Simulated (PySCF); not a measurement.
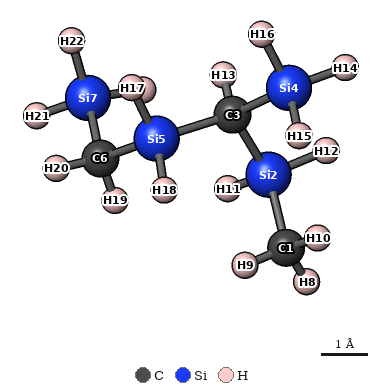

Starting structure of C₃H₁₆Si₄. A ball-and-stick model, seen at a tilt.

The start comes from GFN2-xTB. Its atoms were then displaced at random by about 0.01 Å.

Method: PBE0-D3(BJ)/def2-SVP geometry optimisation, gas phase (PySCF).

```xyz
23

C     2.5820   -0.4301   -1.1988
Si    1.3038    0.9430   -0.7616
C     0.2991    0.4614    0.7871
Si    1.4313    0.3715    2.3543
Si   -0.7338   -1.1147    0.5731
C    -1.9302   -0.9388   -0.8868
Si   -3.0622    0.5644   -0.8346
H     3.1416   -0.1341   -2.0966
H     2.0678   -1.3479   -1.3765
H     3.2695   -0.5621   -0.3868
H     0.4006    1.1618   -1.8960
H     2.0295    2.2139   -0.5101
H    -0.4158    1.2925    0.9517
H     2.1609    1.6050    2.5222
H     2.3155   -0.7780    2.2815
H     0.5527    0.2165    3.5522
H    -1.5208   -1.3401    1.7990
H     0.1240   -2.2769    0.3837
H    -1.3587   -0.9316   -1.8108
H    -2.5619   -1.8386   -0.9205
H    -4.0735    0.4776   -1.9287
H    -3.7785    0.5952    0.4349
H    -2.2953    1.8137   -1.0290
```

Where does the relaxation end?

After 7 geometry steps the energy has fallen by 19.2 kJ/mol. The largest moves after the best rigid fit, 0.067 Å, are those of H15 and H21. By element the largest moves are H 0.067 Å, Si 0.046 Å, C 0.045 Å. Among the contacts that change: Si4–H14 1.443 → 1.496 Å, C3–Si4 1.936 → 1.884 Å, C1–Si2 1.926 → 1.879 Å, Si4–H15 1.452 → 1.496 Å. Bond angles that change, for instance: H14–Si4–H15 112.0° → 108.2°, C3–Si4–H16 108.1° → 110.8°, H22–Si7–H23 110.6° → 108.0°.

Final geometry:

```xyz
23

C     2.5382   -0.4205   -1.1912
Si    1.3017    0.9216   -0.7458
C     0.3081    0.4684    0.7978
Si    1.3889    0.3765    2.3381
Si   -0.7411   -1.0840    0.5816
C    -1.9075   -0.9418   -0.8889
Si   -3.0545    0.5487   -0.8552
H     3.0983   -0.1390   -2.0960
H     2.0327   -1.3790   -1.3874
H     3.2629   -0.5811   -0.3780
H     0.3674    1.1369   -1.8976
H     2.0178    2.2144   -0.5026
H    -0.3938    1.3077    0.9720
H     2.1724    1.6397    2.5087
H     2.3548   -0.7610    2.2308
H     0.5541    0.1635    3.5606
H    -1.5495   -1.3170    1.8209
H     0.1627   -2.2651    0.4018
H    -1.3196   -0.9132   -1.8227
H    -2.5233   -1.8571   -0.9276
H    -4.0377    0.4985   -1.9808
H    -3.8120    0.5879    0.4348
H    -2.2734    1.8187   -0.9707
```

After the run, drawn alike:

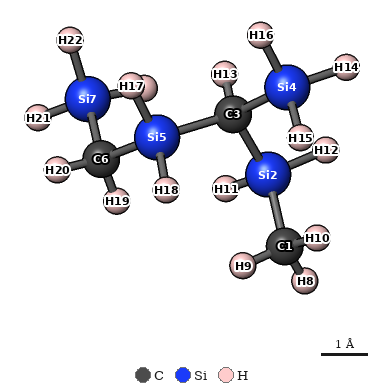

Cost: the PBE0-D3(BJ)/def2-SVP geometry optimisation behind this (23 atoms in its input) needed 5.1 min on one thread of Arm Neoverse N1, with a peak memory of 0.9 GiB. The host was shared with other jobs, which can slow a run.
